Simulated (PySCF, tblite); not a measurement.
# C₃H₉GeN: geometry, infrared bands, NMR shifts and spin-spin couplings, part 2 of 2

tblite 0.8.0 and PySCF 2.14.0. Atoms count from 0. Earlier steps stand in the parts before.

## 5. Indirect couplings: B3LYP/pcSseg-1+pcJ-1

What the job is given:

```
{"job": {"kind": "j", "xc": "B3LYP", "basis": "pcJ-1"}, "charge": 0, "multiplicity": 1}
C     -1.609228     0.928996    -0.433957
C     -0.758564     0.236125     0.306992
C     -1.166729    -0.967270     1.092707
Ge     1.136114     0.732121     0.421757
N      2.096715    -0.743746    -0.036403
H     -2.654732     0.667692    -0.513470
H     -1.291845     1.796483    -0.991560
H     -0.557724    -1.821093     0.796404
H     -2.218574    -1.207986     0.947792
H     -0.984443    -0.792099     2.153418
H      1.597127     1.027664     1.823490
H      1.408933     1.958683    -0.433845
H      1.903135    -1.134564    -0.948211
H      3.099136    -0.681479     0.072746
```

With the program's defaults for keys left out, this is: B3LYP/pcJ-1 Ge:pcSseg-1 indirect spin-spin coupling, non-relativistic, gas phase.

The log of the run:

```text
coarse grid: 50328 points
cycle   1  E = -2251.2051493769  dE = -3.363e-01  |g| = 1.065e+00  |ddm| = 3.107e+00
cycle   2  E = -2251.0869941035  dE =  1.182e-01  |g| = 1.282e+00  |ddm| = 1.356e+00
cycle   3  E = -2251.3197855423  dE = -2.328e-01  |g| = 1.746e-01  |ddm| = 9.672e-01
cycle   4  E = -2251.3254392149  dE = -5.654e-03  |g| = 7.284e-02  |ddm| = 1.729e-01
cycle   5  E = -2251.3263670991  dE = -9.279e-04  |g| = 1.292e-02  |ddm| = 5.885e-02
cycle   6  E = -2251.3264058065  dE = -3.871e-05  |g| = 5.596e-03  |ddm| = 1.570e-02
cycle   7  E = -2251.3264131693  dE = -7.363e-06  |g| = 1.275e-03  |ddm| = 4.801e-03
final grid: 106008 points
cycle   8  E = -2251.3263914965  dE =  6.124e-07  |g| = 2.054e-03  |ddm| = 2.785e-03
cycle   9  E = -2251.3263890465  dE =  2.450e-06  |g| = 3.754e-03  |ddm| = 4.412e-03
cycle  10  E = -2251.3263925214  dE = -3.475e-06  |g| = 2.876e-04  |ddm| = 2.855e-03
cycle  11  E = -2251.3263925438  dE = -2.236e-08  |g| = 5.104e-05  |ddm| = 2.996e-04
cycle  12  E = -2251.3263925442  dE = -4.025e-10  |g| = 7.080e-06  |ddm| = 3.869e-05
converged SCF energy = -2251.3263925442

Indirect spin-spin couplings (Hz)
  i      j    bonds     total        FC       PSO       DSO        SD
  0 C    1 C    1     73.152    82.860    -9.960     0.253         -
  0 C    2 C    2     -0.162     0.224    -0.361    -0.025         -
  0 C    4 N    3     -0.908    -0.918    -0.056     0.040     0.025
  0 C    5 H    1    162.370   161.324     0.339     0.707         -
  0 C    6 H    1    162.848   161.651     0.438     0.758         -
  0 C    7 H    3      7.646     7.727     0.264    -0.345         -
  0 C    8 H    3      9.143     9.456    -0.381     0.069         -
  0 C    9 H    3      7.203     7.296     0.242    -0.335         -
  0 C   10 H    3      3.913     4.322     0.208    -0.617         -
  0 C   11 H    3      0.436     0.533    -0.129     0.032         -
  0 C   12 H    4     -0.227    -0.172     0.076    -0.131         -
  0 C   13 H    4      0.293     0.476     0.339    -0.522         -
  1 C    2 C    1     37.945    39.141    -1.476     0.280         -
  1 C    4 N    2     -3.983    -4.048     0.048     0.020    -0.004
  1 C    5 H    2     -1.264     0.508    -1.478    -0.294         -
  1 C    6 H    2      0.131     1.739    -1.403    -0.205         -
  1 C    7 H    2     -7.771    -7.924    -0.004     0.157         -
  1 C    8 H    2     -3.822    -3.699    -0.134     0.012         -
  1 C    9 H    2     -7.395    -7.554     0.018     0.141         -
  1 C   10 H    2      6.386     7.000     0.001    -0.615         -
  1 C   11 H    2     14.750    15.414    -0.137    -0.527         -
  1 C   12 H    3     -0.162    -0.160    -0.021     0.018         -
  1 C   13 H    3      6.482     6.841     0.330    -0.689         -
  2 C    4 N    3     -0.159    -0.169     0.007    -0.004     0.006
  2 C    5 H    3      9.797     9.905    -0.131     0.023         -
  2 C    6 H    3     13.774    13.829     0.408    -0.463         -
  2 C    7 H    1    133.961   132.042     1.119     0.800         -
  2 C    8 H    1    134.369   132.529     1.097     0.742         -
  2 C    9 H    1    131.546   129.540     1.219     0.787         -
  2 C   10 H    3     -0.292    -0.207     0.058    -0.143         -
  2 C   11 H    3      3.567     4.033     0.271    -0.737         -
  2 C   13 H    4     -0.389    -0.296     0.282    -0.374         -
  4 N    5 H    4     -0.685    -0.731    -0.103     0.139     0.011
  4 N    9 H    4      0.200     0.170    -0.002     0.036    -0.004
  4 N   10 H    2     -9.548    -9.761    -0.013     0.208     0.019
  4 N   11 H    2      0.848     0.536    -0.077     0.368     0.021
  4 N   12 H    1    -71.397   -67.368    -3.134    -0.453    -0.441
  4 N   13 H    1    -72.997   -68.989    -3.122    -0.445    -0.441
  5 H    6 H    2      1.975     1.417     3.679    -3.121         -
  5 H    7 H    4     -2.763    -2.778     1.113    -1.098         -
  5 H    8 H    4     -0.382    -0.539    -1.447     1.604         -
  5 H    9 H    4     -2.981    -2.990     1.044    -1.035         -
  5 H   10 H    4      0.873     1.718     1.099    -1.944         -
  5 H   11 H    4     -0.474    -0.283     1.056    -1.247         -
  5 H   12 H    5     -0.205    -0.047     0.568    -0.726         -
  5 H   13 H    5      0.438     0.911     1.199    -1.672         -
  6 H    7 H    4     -2.564    -2.475     1.585    -1.675         -
  6 H    8 H    4     -0.282    -0.252     1.545    -1.575         -
  6 H    9 H    4     -2.833    -2.752     1.581    -1.661         -
  6 H   10 H    4     -1.296     0.261     0.681    -2.238         -
  6 H   11 H    4      0.883    -0.087    -1.162     2.131         -
  6 H   12 H    5     -0.320     0.000     0.169    -0.490         -
  6 H   13 H    5     -0.480     0.311     0.932    -1.722         -
  7 H    8 H    2    -12.434   -12.833     2.771    -2.372         -
  7 H    9 H    2    -19.327   -19.917     2.616    -2.026         -
  7 H   10 H    4     -1.108    -0.521     0.339    -0.927         -
  7 H   11 H    4     -1.651     0.243     1.000    -2.894         -
  7 H   12 H    5      0.416     0.053    -0.829     1.192         -
  8 H    9 H    2    -12.828   -13.220     2.786    -2.394         -
  8 H   10 H    4     -0.821    -0.413     1.067    -1.475         -
  8 H   11 H    4      3.001     3.945     1.146    -2.090         -
  8 H   13 H    5     -0.286     0.015     1.316    -1.618         -
  9 H   10 H    4     -0.300    -0.751    -0.683     1.134         -
  9 H   11 H    4     -1.201     0.611     0.966    -2.777         -
  9 H   12 H    5     -0.186     0.035     0.842    -1.063         -
  9 H   13 H    5     -0.314     0.050     0.889    -1.253         -
 10 H   11 H    2     20.889    24.141     0.991    -4.243         -
 10 H   12 H    3     10.652    12.879     2.297    -4.524         -
 10 H   13 H    3     -0.027     0.200     0.251    -0.479         -
 11 H   12 H    3     -2.548    -1.464     0.710    -1.794         -
 11 H   13 H    3     -2.959    -1.893     0.742    -1.808         -
 12 H   13 H    2     -7.931    -9.875     5.612    -3.668         -
```

It took 2 min on 1 thread of Intel Xeon at 2.50GHz, shared host; peak memory 1 GiB.

Couplings of 1 Hz or more, nine at most for each number of bonds, with means over like pairs (isotopes 13C, 1H, 15N):

```tsv
pair	bonds	J (Hz)	Fermi contact (Hz)	dihedral (°)
C0–H6	1	162.8	161.7	–
C0–H5	1	162.4	161.3	–
C2–H7	1	133.3	131.4	–
C0–C1	1	73.2	82.9	–
N4–H12	1	-72.2	-68.2	–
C1–C2	1	37.9	39.1	–
H10–H11	2	20.9	24.1	–
H7–H8	2	-14.9	-15.3	–
C1–H10	2	10.6	11.2	–
H12–H13	2	-7.9	-9.9	–
C1–H7	2	-6.3	-6.4	–
N4–H10	2	-4.3	-4.6	–
C1–N4	2	-4.0	-4.0	–
H5–H6	2	2.0	1.4	–
C1–H5	2	-1.3	0.5	–
C2–H6	3	13.8	13.8	180
C2–H5	3	9.8	9.9	0
C0–H7	3	8.0	8.2	–
C1–H12	3	3.2	3.3	–
C0–H10	3	2.2	2.4	–
C2–H10	3	1.6	1.9	–
H10–H12	3	1.3	2.4	–
H5–H7	4	-2.0	-2.1	–
H6–H7	4	-1.9	-1.8	–
```

The spin-dipole term was solved for some atoms only; pairs without it lack that part.

The response was solved for the nuclei of C, H, N alone, so couplings that need other nuclei can be missing.

Quadrupole couplings from the field gradients of the same density:

```tsv
atom	isotope	eQq/h (MHz)	η
Ge3	73Ge	-26.4	0.56
N4	14N	-4.741	0.19
```

Joined with the shifts from before (PBE0/pcSseg-1, unscaled), the couplings predict the line list below for 400 MHz.

1H NMR δ 6.10 (quint, J = 2.0 Hz, 1H), 5.69 (quint, J = 1.9 Hz, 1H), 4.89 (s, 2H), 2.27 (t, J = 2.0 Hz, 3H), -0.39 (br s, 2H).

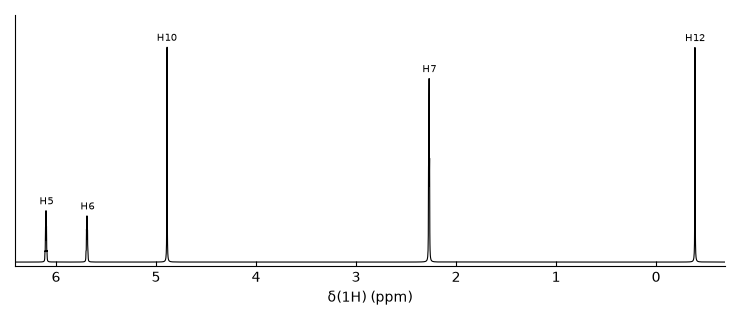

Simulated proton spectrum at 400 MHz, by exact diagonalisation of each spin system; lines 1.2 Hz wide, exchangeable protons uncoupled.

## 6. Summary of results

The summary covers parts 1 to 2.

```
                                                              quantity                              value
                             strongest single infrared mode (GFN2-xTB)              1971 cm⁻¹, 493 km/mol
                                          zero-point energy (GFN2-xTB)                      67.4 kcal/mol
                                13C shifts against TMS (PBE0/pcSseg-1)             155.0, 132.7, 27.1 ppm
1H shifts against TMS (PBE0/pcSseg-1, means over atoms taken as alike)  6.10, 5.69, 4.89, 2.27, -0.39 ppm
                             73Ge shifts against GeMe4 (PBE0/pcSseg-1)                            -68 ppm
                                15N shifts against NH3 (PBE0/pcSseg-1)                           -0.7 ppm
                                 surface potential, least and greatest                 -1.37 V and 1.35 V
                  largest coupling of the table (B3LYP/pcSseg-1+pcJ-1)            1J(C,H) C0–H6, 162.8 Hz
```

Relaxing lowered the energy by 0.378 eV in 151 steps; the close pair that moved most is Ge3–H10, from 1.556 to 1.505 Å. All 36 modes are real, so the xTB geometry is a minimum. The strongest single mode, at 1971 cm⁻¹, moves mainly H10. GFN2-xTB is a fitted tight-binding method: band positions and strengths are rough. Its intensities can rank the bands wrongly. The most deshielded carbon is C1 (fully substituted alkene carbon), at 155.0 ppm: the olefinic region. At PBE0/pcSseg-1: The widest tensor belongs to C1: span 245 ppm, with a paramagnetic part of -232 ppm. In the run at B3LYP/pcSseg-1+pcJ-1, the largest coupling of the table is C0–H6, 162.8 Hz, of which the Fermi-contact term gives 161.7 Hz. Couplings across rotatable bonds belong to this one conformer; where others are populated, the observed values are averages. Spin-orbit coupling is left out, which matters for shieldings and couplings at and beside the heavy atoms.
